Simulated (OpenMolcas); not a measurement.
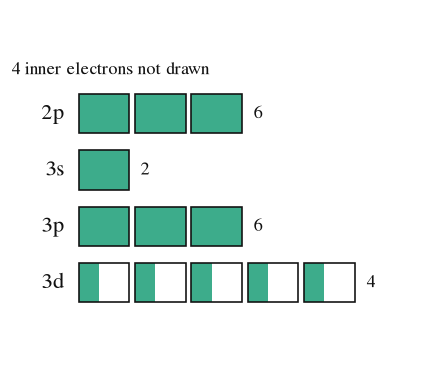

The outer shells of the leading configuration of the lowest level: a box for each of the 2l + 1 orbitals, shaded by the share of the shell that is filled, with the electron count at the right.

## Multiconfigurational calculation for Mn³⁺ complex (part 1 of 2)

System: Mn³⁺ with 6 ligands (Cl; octahedron, 2.619 Å), embedded in Cs2NaYCl6 by model potentials and point charges, whose field is part of the energies.
Method: state-averaged CASSCF, active space 4 electrons in the shell 3d, basis ANO-RCC-VTZP on the metal and ANO-RCC-VDZP on the ligands, DKH2 scalar Hamiltonian, spin-orbit coupling by RASSI with atomic mean-field integrals (OpenMolcas).

## Input file
```
&GATEWAY
Basis set
Mn.ANO-RCC-VTZP.
Mn1 0.0 0.0 0.0 Angstrom
End of basis
Basis set
Cl.ANO-RCC-VDZP.
L1 2.619000 0.000000 0.000000 Angstrom
L2 0.000000 2.619000 0.000000 Angstrom
L3 0.000000 0.000000 2.619000 Angstrom
End of basis
Basis set
Cs.EMB-AIMP.Al-Abdalla.0s.0s.ECP.Cs2NaYCl6.
PseudoCharge
* 4 symmetry-unique lattice sites within 7.6 angstrom
End of basis
Basis set
Na.EMB-AIMP.Al-Abdalla.0s.0s.ECP.Cs2NaYCl6.
PseudoCharge
* 3 symmetry-unique lattice sites within 7.6 angstrom
End of basis
Basis set
Cl.EMB-AIMP.Al-Abdalla.0s.0s.ECP.Cs2NaYCl6.
PseudoCharge
* 12 symmetry-unique lattice sites within 7.6 angstrom
End of basis
Basis set
Y.EMB-AIMP.Al-Abdalla.0s.0s.ECP.Cs2NaYCl6.
PseudoCharge
* 6 symmetry-unique lattice sites within 7.6 angstrom
End of basis
Symmetry
XYZ
AngMom=0.0 0.0 0.0
AMFI
RICD
XField
1564 Angstrom 0
* Evjen-weighted lattice charges
&SEWARD
&RASSCF
FileOrb=start.orb
Symmetry=1
Spin=5
nActEl=4 0 0
Inactive=30 33
Ras2=5 0
CIRoot=5 5 1
SDav=5
CIMx=300
Iter=150 100
PrWF=0.3
OrbListing=Nothing
MaxOrb=0
LevShft=1.0
>>> COPY $Project.JobIph JOB001
&RASSCF
FileOrb=start.orb
Symmetry=1
Spin=3
nActEl=4 0 0
Inactive=30 33
Ras2=5 0
CIRoot=45 45 1
SDav=45
CIMx=300
Iter=150 100
PrWF=0.3
OrbListing=Nothing
MaxOrb=0
LevShft=1.0
>>> COPY $Project.JobIph JOB002
&RASSCF
FileOrb=start.orb
Symmetry=1
Spin=1
nActEl=4 0 0
Inactive=30 33
Ras2=5 0
CIRoot=50 50 1
SDav=50
CIMx=300
Iter=150 100
PrWF=0.3
OrbListing=Nothing
MaxOrb=0
LevShft=1.0
>>> COPY $Project.JobIph JOB003
&RASSI
NrOfJobIphs=3 5 45 50
1 2 3 4 5
1 2 3 4 5 6 7 8 9 10 11 12 13 14 15 16 17 18 19 20 21 22 23 24 25 26 27
28 29 30 31 32 33 34 35 36 37 38 39 40 41 42 43 44 45
1 2 3 4 5 6 7 8 9 10 11 12 13 14 15 16 17 18 19 20 21 22 23 24 25 26 27
28 29 30 31 32 33 34 35 36 37 38 39 40 41 42 43 44 45 46 47 48 49 50
IphNames
JOB001
JOB002
JOB003
EJob
SpinOrbit
DIPRint=1.0
SOCoupling=1000.0
Subsets=2
Property=9
'ANGMOM' 1 'ANGMOM' 2 'ANGMOM' 3 'MLTPL  1' 1 'MLTPL  1' 2 'MLTPL  1' 3
'AMFI' 1 'AMFI' 2 'AMFI' 3
SOProperty=3
'ANGMOM' 1 'ANGMOM' 2 'ANGMOM' 3
```

The file start.orb holds starting orbitals from an earlier step. A driver script formed the levels outside the program, from RASSI's spin-orbit matrix and the active-space energies, averaged over the components of each term or state.

Run as:
```bash
OMP_NUM_THREADS=1 MOLCAS_MEM=2457 MOLCAS_PROJECT=a pymolcas a.inp > a.log  # once for each step of the input, in one work folder
```

## The program's output (extracts)
```
--- SEWARD ---
Basis set label: MN.ANO-RCC...6S5P3D2F1G.

      Electronic valence basis set:
      ------------------
      Associated Effective Charge  25.000000 au
      Associated Actual Charge     25.000000 au
      Nuclear Model: Point charge

      Shell  nPrim  nBasis  Cartesian Spherical Contaminant
         s      21       6        X
         p      15       5        X
         d      10       3                 X
         f       6       2                 X
         g       4       1                 X
                  Relativistic Douglas-Kroll-Hess integrals:
                    - DKH order of Hamiltonian: 2
                    - DKH order of Properties : 0
                  Atomic mean-field integrals
--- RASSCF ---
Wave function specifications:
      -----------------------------

      Number of closed shell electrons         126
      Number of electrons in active shells       4
      Max number of holes in RAS1 space          0
      Max nr of electrons in RAS3 space          0
      Number of inactive orbitals               63
      Number of active orbitals                  5
      Number of secondary orbitals              99
      Spin quantum number                      2.0
      State symmetry                             1
Orbital specifications:
      -----------------------

      Symmetry species                           1   2
                                                ag  au
      Frozen orbitals                            0   0
      Inactive orbitals                         30  33
      Active orbitals                            5   0
      RAS1 orbitals                              0   0
      RAS2 orbitals                              5   0
      RAS3 orbitals                              0   0
      Secondary orbitals                        49  50
      Deleted orbitals                           0   0
      Number of basis functions                 84  83
      Number of CSFs                             5
      Number of root(s) required                 5
      Iter CI   SX   CI       RASSCF       Energy    max ROT     max BLB   max BLB  Level Ln srch  Step   QN
          iter iter root      energy       change     param      element    value   shift minimum  type update
 Nr of preliminary CI iterations:   1
      Total energies have been shifted. Add                -3000.00 au
        1   1   12    0  -923.18046416    0.00E+00  -8.38E-02    6  46 2 -2.96E-01*  1.44   0.00    SX    NO
        2   1   13    0  -923.61140285   -4.31E-01* -5.36E-02   11  34 2  1.59E-01*  1.13   0.00    SX    NO
        3   1   13    0  -923.74930781   -1.38E-01* -4.17E-02   11  34 2  9.19E-02*  1.00   0.00    SX    NO
        4   1   13    0  -923.79366248   -4.44E-02* -2.67E-02   11  34 2  4.93E-02*  0.93   0.00    SX    NO
        5   1   12    0  -923.80838151   -1.47E-02* -2.82E-02   33  36 2  2.69E-02*  0.89   2.23    LS   YES
        6   1   12    0  -923.81488104   -6.50E-03*  8.96E-03   15  64 2 -8.96E-03*  0.85   1.16    QN   YES
        7   1   12    0  -923.81658807   -1.71E-03*  5.73E-03    4  44 2 -6.12E-03*  0.85   1.66    LS   YES
        8   1   11    0  -923.81690924   -3.21E-04*  1.70E-03    4  44 2 -8.50E-03*  0.85   1.04    QN   YES
        9   1   11    0  -923.81718455   -2.75E-04*  2.13E-03   30  82 1  2.27E-03*  0.85   1.57    QN   YES
       10   1   10    0  -923.81729012   -1.06E-04* -1.29E-03    3  57 1 -1.33E-03*  0.85   1.25    QN   YES
       11   1   10    0  -923.81730899   -1.89E-05* -7.08E-04    6  46 2  9.52E-04*  0.85   1.46    QN   YES
       12   1    9    0  -923.81731439   -5.39E-06* -2.47E-04    9  34 2 -2.25E-04*  0.85   1.26    QN   YES
       13   1    8    0  -923.81731519   -8.05E-07* -1.04E-04    3  57 1  1.14E-04*  0.85   1.36    QN   YES
       14   1    7    0  -923.81731534   -1.52E-07*  3.12E-05    6  46 2 -6.00E-05   0.85   1.27    QN   YES
       15   1    6    0  -923.81731536   -2.23E-08* -1.15E-05   20  34 2 -1.62E-05   0.85   1.37    QN   YES
       16   1    5    0  -923.81731537   -1.98E-09  -1.73E-05    3  57 1 -7.40E-06   0.85   2.50    LS   YES
      Convergence after 16 iterations
       17   1    5    0  -923.81731536    3.67E-09  -1.73E-05    6  46 2  2.67E-05   0.85   2.50    LS   YES
      Natural orbitals and occupation numbers for root  1
      sym 1:   1.000000   1.000000   1.000000   1.000000  -0.000000
      Natural orbitals and occupation numbers for root  2
      sym 1:   1.000000   1.000000   0.000000   1.000000   1.000000
      Natural orbitals and occupation numbers for root  3
      sym 1:   1.000000  -0.000000   1.000000   1.000000   1.000000
::    RASSCF root number  1 Total energy:  -3923.83818503
::    RASSCF root number  2 Total energy:  -3923.83818503
::    RASSCF root number  3 Total energy:  -3923.80340225
::    RASSCF root number  4 Total energy:  -3923.80340225
::    RASSCF root number  5 Total energy:  -3923.80340225
--- RASSCF ---
Wave function specifications:
      -----------------------------

      Number of closed shell electrons         126
      Number of electrons in active shells       4
      Max number of holes in RAS1 space          0
      Max nr of electrons in RAS3 space          0
      Number of inactive orbitals               63
      Number of active orbitals                  5
      Number of secondary orbitals              99
      Spin quantum number                      1.0
      State symmetry                             1
Orbital specifications:
      -----------------------

      Symmetry species                           1   2
                                                ag  au
      Frozen orbitals                            0   0
      Inactive orbitals                         30  33
      Active orbitals                            5   0
      RAS1 orbitals                              0   0
      RAS2 orbitals                              5   0
      RAS3 orbitals                              0   0
      Secondary orbitals                        49  50
      Deleted orbitals                           0   0
      Number of basis functions                 84  83
      Number of CSFs                            45
      Number of root(s) required                45
      Iter CI   SX   CI       RASSCF       Energy    max ROT     max BLB   max BLB  Level Ln srch  Step   QN
          iter iter root      energy       change     param      element    value   shift minimum  type update
 Nr of preliminary CI iterations:   1
      Total energies have been shifted. Add                -3000.00 au
        1   1   10    0  -923.66635082    0.00E+00  -1.17E-02   31  37 1 -1.91E-02*  0.87   0.00    SX    NO
        2   1   11    0  -923.66825311   -1.90E-03* -7.01E-03   23  33 1  9.03E-03*  0.88   0.00    SX    NO
        3   1   10    0  -923.66891974   -6.67E-04*  4.56E-03   23  33 1  5.85E-03*  0.87   0.00    SX    NO
        4   1   10    0  -923.66921309   -2.93E-04*  3.47E-03   23  33 1  4.46E-03*  0.87   0.00    SX    NO
        5   1   10    0  -923.66935470   -1.42E-04*  5.09E-03   23  33 1  3.15E-03*  0.87   2.50    LS   YES
        6   1   10    0  -923.66947327   -1.19E-04*  3.09E-03   21  44 2  1.73E-03*  0.86   1.62    LS   YES
        7   1   10    0  -923.66949346   -2.02E-05*  6.33E-04   21  44 2  2.60E-03*  0.86   1.01    QN   YES
        8   1    9    0  -923.66950335   -9.90E-06* -6.99E-04   22  36 1 -1.02E-03*  0.86   1.33    QN   YES
        9   1    9    0  -923.66950804   -4.69E-06* -2.88E-04   21  44 2 -4.64E-04*  0.86   1.41    LS   YES
       10   1    9    0  -923.66950847   -4.24E-07*  1.20E-04   21  44 2 -5.87E-04*  0.86   0.99    QN   YES
       11   1    8    0  -923.66950884   -3.75E-07*  7.90E-05   21  44 2 -1.52E-04*  0.86   1.66    LS   YES
       12   1    7    0  -923.66950892   -7.27E-08*  8.31E-05   19  46 2  1.34E-04*  0.86   1.06    QN   YES
       13   1    7    0  -923.66950898   -6.55E-08*  6.77E-05   19  46 2  6.86E-05   0.86   1.81    LS   YES
       14   1    7    0  -923.66950900   -1.46E-08* -1.33E-05   22  36 1  2.92E-05   0.86   0.93    QN   YES
       15   1    6    0  -923.66950900   -5.18E-09  -1.99E-05   22  36 1  2.21E-05   0.86   2.50    LS   YES
      Convergence after 15 iterations
       16   1    6    0  -923.66950900   -2.67E-09  -1.99E-05   19  46 2 -1.18E-05   0.86   2.50    LS   YES
      Natural orbitals and occupation numbers for root  1
      sym 1:   1.805862   0.999814   0.147628   0.999773   0.046923
      Natural orbitals and occupation numbers for root  2
      sym 1:   0.999814   0.999773   0.147628   1.805862   0.046923
      Natural orbitals and occupation numbers for root  3
      sym 1:   0.999796   1.805839   0.046919   0.999796   0.147651
::    RASSCF root number  1 Total energy:  -3923.75458430
::    RASSCF root number  2 Total energy:  -3923.75458430
::    RASSCF root number  3 Total energy:  -3923.75458430
::    RASSCF root number  4 Total energy:  -3923.73802178
::    RASSCF root number  5 Total energy:  -3923.73802178
::    RASSCF root number  6 Total energy:  -3923.72778082
::    RASSCF root number  7 Total energy:  -3923.72778082
::    RASSCF root number  8 Total energy:  -3923.72778082
::    RASSCF root number  9 Total energy:  -3923.72583401
::    RASSCF root number 10 Total energy:  -3923.72583401
::    RASSCF root number 11 Total energy:  -3923.72583401
::    RASSCF root number 12 Total energy:  -3923.71794582
::    RASSCF root number 13 Total energy:  -3923.71301131
::    RASSCF root number 14 Total energy:  -3923.70464806
::    RASSCF root number 15 Total energy:  -3923.70464806
::    RASSCF root number 16 Total energy:  -3923.70464806
::    RASSCF root number 17 Total energy:  -3923.70220550
::    RASSCF root number 18 Total energy:  -3923.70220550
::    RASSCF root number 19 Total energy:  -3923.69963968
::    RASSCF root number 20 Total energy:  -3923.69963967
::    RASSCF root number 21 Total energy:  -3923.69963967
::    RASSCF root number 22 Total energy:  -3923.69460279
::    RASSCF root number 23 Total energy:  -3923.69460279
::    RASSCF root number 24 Total energy:  -3923.69460279
::    RASSCF root number 25 Total energy:  -3923.67765016
::    RASSCF root number 26 Total energy:  -3923.67765016
::    RASSCF root number 27 Total energy:  -3923.67765016
::    RASSCF root number 28 Total energy:  -3923.67270619
::    RASSCF root number 29 Total energy:  -3923.67270619
::    RASSCF root number 30 Total energy:  -3923.67270619
--- RASSCF ---
Wave function specifications:
      -----------------------------

      Number of closed shell electrons         126
      Number of electrons in active shells       4
      Max number of holes in RAS1 space          0
      Max nr of electrons in RAS3 space          0
      Number of inactive orbitals               63
      Number of active orbitals                  5
      Number of secondary orbitals              99
      Spin quantum number                      0.0
      State symmetry                             1
Orbital specifications:
      -----------------------

      Symmetry species                           1   2
                                                ag  au
      Frozen orbitals                            0   0
      Inactive orbitals                         30  33
      Active orbitals                            5   0
      RAS1 orbitals                              0   0
      RAS2 orbitals                              5   0
      RAS3 orbitals                              0   0
      Secondary orbitals                        49  50
      Deleted orbitals                           0   0
      Number of basis functions                 84  83
      Number of CSFs                            50
      Number of root(s) required                50
      Iter CI   SX   CI       RASSCF       Energy    max ROT     max BLB   max BLB  Level Ln srch  Step   QN
          iter iter root      energy       change     param      element    value   shift minimum  type update
 Nr of preliminary CI iterations:   1
      Total energies have been shifted. Add                -3000.00 au
        1   1   10    0  -923.59727101    0.00E+00   4.81E-03   34  40 1 -7.61E-03*  0.86   0.00    SX    NO
        2   1   10    0  -923.59778679   -5.16E-04* -4.57E-03   24  33 1  5.90E-03*  0.87   0.00    SX    NO
        3   1   10    0  -923.59798362   -1.97E-04*  2.96E-03   24  33 1  3.80E-03*  0.86   0.00    SX    NO
        4   1   10    0  -923.59807343   -8.98E-05*  2.29E-03   24  33 1  2.94E-03*  0.86   0.00    SX    NO
        5   1   10    0  -923.59811773   -4.43E-05*  3.39E-03   24  33 1  2.08E-03*  0.86   2.50    LS   YES
        6   1    9    0  -923.59815565   -3.79E-05*  2.17E-03   22  36 1 -1.00E-03*  0.86   1.65    LS   YES
        7   1    9    0  -923.59816255   -6.90E-06* -3.64E-04   21  45 2  1.46E-03*  0.86   1.01    QN   YES
        8   1    8    0  -923.59816549   -2.94E-06* -3.74E-04   22  36 1 -5.81E-04*  0.86   1.24    QN   YES
        9   1    8    0  -923.59816682   -1.33E-06* -1.92E-04   22  36 1 -2.51E-04*  0.86   1.51    LS   YES
       10   1    8    0  -923.59816699   -1.65E-07*  4.09E-05   21  45 2 -3.04E-04*  0.86   0.98    QN   YES
       11   1    7    0  -923.59816709   -1.00E-07*  2.63E-05   21  45 2 -7.00E-05   0.86   1.64    LS   YES
       12   1    7    0  -923.59816711   -1.77E-08* -3.29E-05   21  45 2  8.05E-05   0.86   1.02    QN   YES
       13   1    6    0  -923.59816713   -1.87E-08*  3.21E-05   21  45 2  3.87E-05   0.86   1.71    QN   YES
       14   1    5    0  -923.59816713   -4.11E-09   4.81E-05   22  36 1  1.11E-05   0.86   2.50    LS   YES
      Convergence after 14 iterations
       15   1    5    0  -923.59816712    8.95E-09   4.81E-05   19  46 2 -5.38E-05   0.86   2.50    LS   YES
      Natural orbitals and occupation numbers for root  1
      sym 1:   1.001214   0.989688   0.120912   1.723619   0.164567
      Natural orbitals and occupation numbers for root  2
      sym 1:   1.723334   0.998294   0.120950   0.992615   0.164807
      Natural orbitals and occupation numbers for root  3
      sym 1:   1.720713   0.995939   0.166834   0.995177   0.121337
::    RASSCF root number  1 Total energy:  -3923.70219947
::    RASSCF root number  2 Total energy:  -3923.70219947
::    RASSCF root number  3 Total energy:  -3923.70219947
::    RASSCF root number  4 Total energy:  -3923.70055516
::    RASSCF root number  5 Total energy:  -3923.70055516
::    RASSCF root number  6 Total energy:  -3923.68630190
::    RASSCF root number  7 Total energy:  -3923.68462016
::    RASSCF root number  8 Total energy:  -3923.68388927
::    RASSCF root number  9 Total energy:  -3923.68388927
::    RASSCF root number 10 Total energy:  -3923.68388927
::    RASSCF root number 11 Total energy:  -3923.67779489
::    RASSCF root number 12 Total energy:  -3923.67779489
::    RASSCF root number 13 Total energy:  -3923.67779489
::    RASSCF root number 14 Total energy:  -3923.65907518
::    RASSCF root number 15 Total energy:  -3923.65907518
::    RASSCF root number 16 Total energy:  -3923.65883151
::    RASSCF root number 17 Total energy:  -3923.65883150
::    RASSCF root number 18 Total energy:  -3923.65883150
::    RASSCF root number 19 Total energy:  -3923.64420121
::    RASSCF root number 20 Total energy:  -3923.64368230
::    RASSCF root number 21 Total energy:  -3923.64368230
::    RASSCF root number 22 Total energy:  -3923.63149372
::    RASSCF root number 23 Total energy:  -3923.63149372
::    RASSCF root number 24 Total energy:  -3923.63149372
::    RASSCF root number 25 Total energy:  -3923.61827709
::    RASSCF root number 26 Total energy:  -3923.61827709
::    RASSCF root number 27 Total energy:  -3923.61827709
::    RASSCF root number 28 Total energy:  -3923.60195316
::    RASSCF root number 29 Total energy:  -3923.60195316
::    RASSCF root number 30 Total energy:  -3923.60195316
```

(Continued in part 2.) Outcome of the run: converged.

Time and hardware: the OpenMolcas run behind this (15 atoms in its input) took 78 s of wall time on one thread of Arm Neoverse V1. The host was shared, so the time is rough.
